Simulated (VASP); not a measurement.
# How a change of volume changes InSb (F-43m), part 2 of 2

How do the elastic response and the band edges of InSb follow a change of volume?

VASP 6.6.1, plane waves and PAW; the level of theory is named at each step.

So far: The structure; Relax the crystal, PBEsol; Relax at fixed volume, PBEsol; Band edges, TB-mBJ with spin-orbit coupling.

**5. Band edges, r2SCAN with spin-orbit coupling**

Short lines in KPOINTS_OPT sample the zone centre along and across the axis, for masses, and the other valleys.

Level: r2SCAN, spin-orbit coupling; plane waves and PAW (In_d, Sb).

INCAR

```
SYSTEM = InSb
PREC = Accurate
ENCUT = 450
EDIFF = 1E-06
NELM = 100
ISMEAR = 0
SIGMA = 0.02
LREAL = .FALSE.
ALGO = Normal
METAGGA = R2SCAN
LASPH = .TRUE.
LNONCOLLINEAR = .TRUE.
MAGMOM = 0 0 0 0 0 0
NBANDS = 28
GGA_COMPAT = .FALSE.
LSORBIT = .TRUE.
LWAVE = .FALSE.
LCHARG = .FALSE.
KPAR = 3
```

POSCAR

```
InSb
1.0
    0.0000000000      3.3248411719      3.3248411719
    3.3248411719      0.0000000000      3.3248411719
    3.3248411719      3.3248411719      0.0000000000
In Sb
1 1
Direct
    0.0000000000      0.0000000000      0.0000000000
    0.2500000000      0.2500000000      0.2500000000
```

KPOINTS

```
Automatic mesh
0
Gamma
6 6 6
0 0 0
```

KPOINTS_OPT

```
Line mode
6
Line-mode
Reciprocal
  0.00000000   0.00000000   0.00000000
  0.02645825   0.02645825   0.00000000

  0.00000000   0.00000000   0.00000000
  0.00000000  -0.02645825  -0.02645825

  0.31000000   0.31000000   0.00000000
  0.50000000   0.50000000   0.00000000

  0.00000000   0.31000000   0.31000000
  0.00000000   0.50000000   0.50000000

  0.45000000   0.45000000   0.45000000
  0.50000000   0.50000000   0.50000000

  0.45000000   0.00000000   0.00000000
  0.50000000   0.00000000   0.00000000

  0.42500000   0.42500000   0.00000000
  0.42500000   0.45145825   0.02645825

  0.50000000   0.50000000   0.50000000
  0.48129120   0.51870880   0.50000000
```

PAW data sets: In_d and Sb (PBE family, release 64).

Run with:

```
mpirun -np 3 vasp_ncl
```

The program printed:

```text
[... set-up lines as in an earlier step ...]
 entering main loop
       N       E                     dE             d eps       ncg     rms          rms(c)
DAV:   1     0.962020135028E+02    0.96202E+02   -0.72227E+03  1232   0.117E+03
DAV:   2    -0.391212044189E+02   -0.13532E+03   -0.13126E+03  1292   0.316E+02
DAV:   3    -0.514499202200E+02   -0.12329E+02   -0.12195E+02  1576   0.115E+02
DAV:   4    -0.519194477108E+02   -0.46953E+00   -0.46859E+00  1456   0.253E+01
[...]
DAV:  12    -0.488297215824E+02   -0.12352E-04   -0.29409E-05  1492   0.573E-02    0.178E-02
DAV:  13    -0.488297240527E+02   -0.24702E-05   -0.74237E-06  1256   0.317E-02    0.741E-03
DAV:  14    -0.488297237678E+02    0.28485E-06   -0.42018E-07   900   0.118E-02
   1 F= -.48829724E+02 E0= -.48829672E+02  d E =-.104480E-03  mag=     0.0000     0.0000     0.0000
 Start KPOINTS_OPT (optional k-point list driver)
k-point batch [1-22\48]
       N       E                     dE             ncg
DAV:   1     0.103056153262E+04   -0.30627E+04     1232
DAV:   2    -0.196279925661E+04   -0.29934E+04     1288
DAV:   3    -0.226497587804E+04   -0.30218E+03     1592
DAV:   4    -0.227754045374E+04   -0.12565E+02     1432
DAV:   5    -0.227833546807E+04   -0.79501E+00     2056
DAV:   6    -0.227834183204E+04   -0.63640E-02     1652
DAV:   7    -0.227834215787E+04   -0.32583E-03     1868
DAV:   8    -0.227834216885E+04   -0.10983E-04     1540
DAV:   9    -0.227834216920E+04   -0.34074E-06      828
[...]
k-point batch [45-48\48]
       N       E                     dE             ncg
DAV:   1     0.757925001923E+04   -0.14243E+04      224
DAV:   2     0.704709421981E+04   -0.53216E+03      228
DAV:   3     0.699517239889E+04   -0.51922E+02      276
DAV:   4     0.699317737448E+04   -0.19950E+01      256
DAV:   5     0.699303115423E+04   -0.14622E+00      368
DAV:   6     0.699302929606E+04   -0.18582E-02      272
DAV:   7     0.699302914288E+04   -0.15318E-03      392
DAV:   8     0.699302914235E+04   -0.53744E-06      232
```

It took 4.2 min on 3 MPI ranks of Intel Xeon Platinum 8488C (Sapphire Rapids), shared host; peak memory 1.4 GiB; 13 min of CPU time.

From OUTCAR (step 5):

```text
  Total       -0.7213800     -0.7213800     -0.7213800      0.0000000      0.0000000     -0.0000000
  in kB      -15.7228763    -15.7228763    -15.7228763      0.0000000      0.0000000     -0.0000000
  external PRESSURE =     -15.7228763 kB  Pullay stress =       0.0000000 kB

  FREE ENERGIE OF THE ION-ELECTRON SYSTEM (eV)
  ---------------------------------------------------
  free  energy   TOTEN  =       -48.8297237678 eV

  energy  without entropy=      -48.8296192883  energy(sigma->0) =      -48.82967153

[... 3 parts as in an earlier step ...]

[... 1 further part left out ...]
[key lines of the parts left out:]
E-fermi :   4.3557
```

Read from the output:

```
energy(sigma→0) of the program : -48.8297 eV
stress, compression positive   : xx, yy, zz -1.57, -1.57, -1.57 GPa
```

The run ends at a pressure of -1.57 GPa.

**6. The table**

The other members went through these steps as far as the tables show, with the same cutoff and, step by step, the same mesh; 25 runs are not shown. The session took 2.7 core hours (wall time by ranks) on a shared machine.

```tsv
volume over the relaxed volume	volume (Å³/atom)	pressure (GPa)	energy above the unstrained row (meV/atom)
0.940	32.594	3.076	18.877
0.955	33.114	2.207	10.309
0.970	33.634	1.406	4.452
0.985	34.154	0.673	1.086
1	34.674	-0.004	0.000
1.015	35.194	-0.618	1.003
1.030	35.715	-1.182	3.918
1.045	36.235	-1.694	8.582
1.060	36.755	-2.163	14.836
```

A cubic of the pressure in ln(V/V₀) through all rows has the slope −B at V₀: B = 43 GPa, and its curvature gives B′ = 4.9.

Band edges at TB-mBJ with spin-orbit coupling, counted from the valence-band top at Γ, spin-orbit pairs averaged, with one row partly withheld:

```tsv
volume over the relaxed volume	gap (eV)	conduction band at Γ (eV)	Δ or X valley along z (eV)	L valley along [111] (eV)	second valence level below the top (eV)	third valence level below the top (eV)
0.940	0.531	0.531	1.383	0.915	0.000	0.713
0.955	?	?	1.408	0.888	0.000	0.707
0.970	0.347	0.347	1.431	0.862	0.000	0.702
0.985	0.257	0.257	1.452	0.836	0.000	0.697
1	0.170	0.170	1.471	0.811	0.000	0.692
1.015	0.085	0.085	1.489	0.787	0.000	0.688
```

**7. A fit to the known rows**

The quantity to fit is the conduction level at Γ above the mean of the three top valence levels at TB-mBJ with spin-orbit coupling: 0.769, 0.581, 0.490, 0.401, 0.314 eV in the rows shown.

A least-squares parabola through the 5 rows shown, with u the logarithm of the volume ratio: E = 1.529 u² − 5.848 u + 0.4010 (eV), r.m.s. residual 7.6e-5 eV.

At u = -0.04604 this predicts 0.6735 eV.

**8. The withheld row**

The calculation gives 0.6736 eV, so the prediction is 0.0001 eV too low.

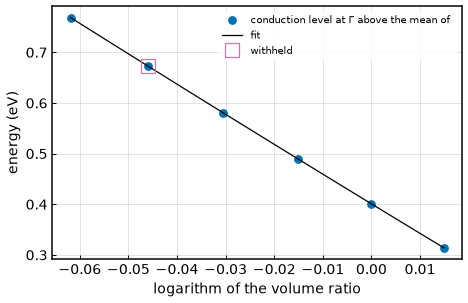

The rows, the fit and the withheld row.

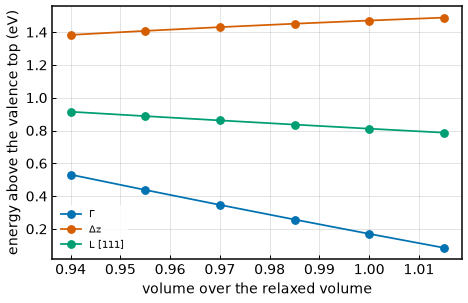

Conduction valleys at TB-mBJ with spin-orbit coupling.

**9. Summary of results**

| Property | Result |
| --- | --- |
| bulk modulus | 43 GPa |
| gap of the unstrained cell, TB-mBJ with spin-orbit coupling | 0.17 eV |
| dE/d ln V of the conduction level at Γ above the mean of the three top valence levels, TB-mBJ with spin-orbit coupling | -5.85 eV |
| error of the predicted row | -0.1 meV |

What this shows: At TB-mBJ with spin-orbit coupling the lowest conduction valley is Γ throughout, and the gap runs between 0.09 and 0.53 eV. At TB-mBJ with spin-orbit coupling the gap falls under 0.05 eV in some or all rows, where bands may have changed order, so 3 rows at and beyond those points are left out of its table. At r2SCAN with spin-orbit coupling the gap falls under 0.05 eV in some or all rows, where bands may have changed order, so that level, though run, gets no table. The gap at PBEsol is under 0.05 eV in some or all rows and is left out; the elastic columns come from such cells and can be uneven. Hole masses are left out throughout, since the top bands are degenerate or cross in many series; of conduction masses, those of the Γ, L and (for Si and Ge under (001) strain) Δ valleys are kept where they change by under an eighth between rows. TB-mBJ is a potential fitted for gaps; it has no energy functional, so its total energies and forces mean nothing, and its bands tend to come out too narrow. Δ or X levels are the lowest on their line, refined by a parabola unless they lie at X; the gap is read from all points sampled and can differ from the lowest valley by some meV, or by tens of meV where strain moves the valence top off Γ. Temperature, zero-point motion and excitons are left out.

[Lines on the potential files, build, host, timing and source positions are cut from VASP's logs without a mark.]

[Logs are printed without paths, hosts, clocks, repeated set-up lines and the standing remarks that a program may print on its own settings, such as how far it seeks lower states.]

[Hosts, paths, dates, database ids (printed as entryN), source tags and the programs' standing remarks are cut or masked in the printed files.]

[In band tables of VASP the shares of atoms and orbitals are scaled to a sum of 1 inside the atoms' spheres.]
